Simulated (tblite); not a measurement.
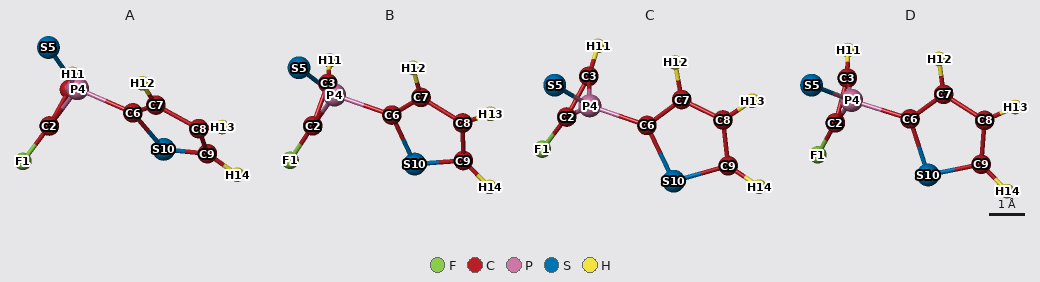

4 geometries from one relaxation of C$_{6}$H$_{4}$FPS$_{2}$, in shuffled order. Style: ball-and-stick. Shown at a tilt.

These are results of GFN2-xTB geometry optimisation, gas phase in tblite 0.8.0, not measurements. 

Put them in the order of the run, from the start to the converged end.

Answer. C, D, B, A. They are steps 0, 42, 65, 95, at +199.3 kJ/mol, +11.4 kJ/mol, +5.94 kJ/mol relative to the last. The atom that moves furthest after the best rigid fit is S10 (1.34 Å). By element the largest moves are S 1.34 Å, H 1.26 Å, F 0.75 Å, C 0.57 Å, P 0.55 Å. Some distances before and after: P4–S5 1.725 → 1.928 Å, C7–C8 1.345 → 1.407 Å, C6–S10 1.789 → 1.735 Å, C3–P4 1.779 → 1.829 Å. Bond angles that change, for instance: F1–C2–C3 149.5° → 136.9°, F1–C2–P4 142.9° → 153.8°, C2–P4–C6 119.5° → 109.1°. Among other motions, torsion angles change about P4–C6 by about 70°. Over 95 geometry steps the energy falls by 199.3 kJ/mol.
